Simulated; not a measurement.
# Single-point calculation of Hf$_{3}$H$_{12}$O$_{12}$

The run: single-point calculation of Hf$_{3}$H$_{12}$O$_{12}$. Method and program: UKS wB97X-D/def2-SVPD.

The geometry was changed on purpose from one at this level: PBE-D4/def2-SVP.

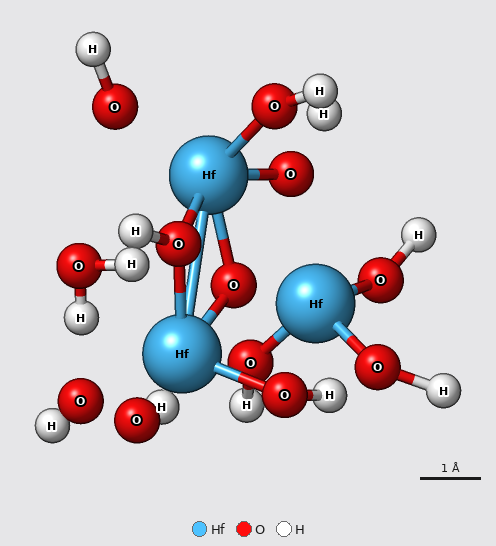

The structure as given in the input (ball-and-stick view, seen at a tilt). Sticks mark near contacts.

## Input file
```yaml
crystal:
  periodic: [false, false, false]
  atoms:
    - {symbol: Hf, position_ang: [-0.498351, 0.594251, -1.489176]}
    - {symbol: Hf, position_ang: [2.398775, 0.113009, 0.975949]}
    - {symbol: Hf, position_ang: [-1.044970, -0.482859, 1.448221]}
    - {symbol: O, position_ang: [-3.998641, -0.143089, -1.977772]}
    - {symbol: O, position_ang: [-1.634153, -2.470937, 1.590012]}
    - {symbol: O, position_ang: [0.540918, -0.802583, -2.464425]}
    - {symbol: O, position_ang: [0.321860, 0.144893, 0.202063]}
    - {symbol: O, position_ang: [-1.950493, 0.823000, 3.029673]}
    - {symbol: O, position_ang: [-2.048398, 1.522215, -2.912394]}
    - {symbol: O, position_ang: [-1.805361, -0.463280, -0.428020]}
    - {symbol: O, position_ang: [2.881706, -0.856482, -0.576524]}
    - {symbol: O, position_ang: [0.652832, -0.855856, 2.248885]}
    - {symbol: O, position_ang: [0.623702, 2.573793, -1.286916]}
    - {symbol: O, position_ang: [2.662371, 1.799584, 0.709458]}
    - {symbol: O, position_ang: [3.843414, -0.097072, 2.182064]}
    - {symbol: H, position_ang: [-3.780767, -1.130327, -2.311338]}
    - {symbol: H, position_ang: [-3.347094, 0.376737, -2.446984]}
    - {symbol: H, position_ang: [-1.700292, -3.553043, 1.338196]}
    - {symbol: H, position_ang: [1.521064, -0.955527, -1.993850]}
    - {symbol: H, position_ang: [-2.952905, 0.443259, 3.486274]}
    - {symbol: H, position_ang: [-2.105828, 2.106118, -3.174127]}
    - {symbol: H, position_ang: [-2.940427, -0.490608, -0.816297]}
    - {symbol: H, position_ang: [3.865117, -1.476722, -0.823725]}
    - {symbol: H, position_ang: [0.995625, -1.308020, 3.498862]}
    - {symbol: H, position_ang: [1.252126, 2.565958, -0.652012]}
    - {symbol: H, position_ang: [3.516929, 2.627388, 0.701786]}
    - {symbol: H, position_ang: [4.365746, -0.495756, 3.242705]}
basis:
  gaussian: {orbitals: def2-SVPD, fitting: {mean_field: def2-universal-jkfit}}
magnetization: {spin_polarized: true, initial_magnetization: 0}
hamiltonian: {xc: {name: wB97X-D}, pseudopotentials: {relativity: scalar}}
```

Launched with:
```bash
dft run in.yaml --threads 2 --pin off --events-out ev --progress --plain --max-ram 22528MiB --backend cuda --devices 0, --max-vram 18GiB
```

## Output
```
Error: YAML parse error: error: line 34 column 19: hamiltonian.xc: no functional is named "wB97X-D"; the names, which are not case-sensitive, are SVWN5, SPW92, PBE, PBE0, PBEsol, revPBE, revPBE0, RPBE, rPW86-PBE, HSE06, wPBEh, LC-wPBE, HISS, HF, BLYP, B3LYP, B3LYP5, BHLYP, CAM-B3LYP, r2SCAN, r2SCANh, r2SCAN0, r2SCAN50, B97, wB97, wB97X, wB97X-V, B97M-V, wB97M-V, B2PLYP, B2GP-PLYP, PBE0-DH, PBE-QIDH
  --> <input>:34:19
   |
32 |   gaussian: {orbitals: def2-SVPD, fitting: {mean_field: def2-universal-jkfit}}
33 | magnetization: {spin_polarized: true, initial_magnetization: 0}
34 | hamiltonian: {xc: {name: wB97X-D}, pseudopotentials: {relativity: scalar}}
   |                   ^ hamiltonian.xc: no functional is named "wB97X-D"; the names, which are not case-sensitive, are SVWN5, SPW92, PBE, PBE0, PBEsol, revPBE, revPBE0, RPBE, rPW86-PBE, HSE06, wPBEh, LC-wPBE, HISS, HF, BLYP, B3LYP, B3LYP5, BHLYP, CAM-B3LYP, r2SCAN, r2SCANh, r2SCAN0, r2SCAN50, B97, wB97, wB97X, wB97X-V, B97M-V, wB97M-V, B2PLYP, B2GP-PLYP, PBE0-DH, PBE-QIDH
```

## Outcome

| quantity | value |
| --- | --- |
| outcome | refused by the program |
| hardware | 2 CPU threads and a GPU, shared host |

## Diagnosis

A setting was made wrong on purpose: method. The program refused the input: “YAML parse error: error: line 34 column 19: hamiltonian.xc: no functional is named "wB97X-D" …”

Time and hardware: the run behind this (27 atoms in its input) lasted 0.05 s of wall time on one NVIDIA H100 GPU, with 2 threads of AMD EPYC 7R13. The machine and GPU were shared, and the program was a development build.
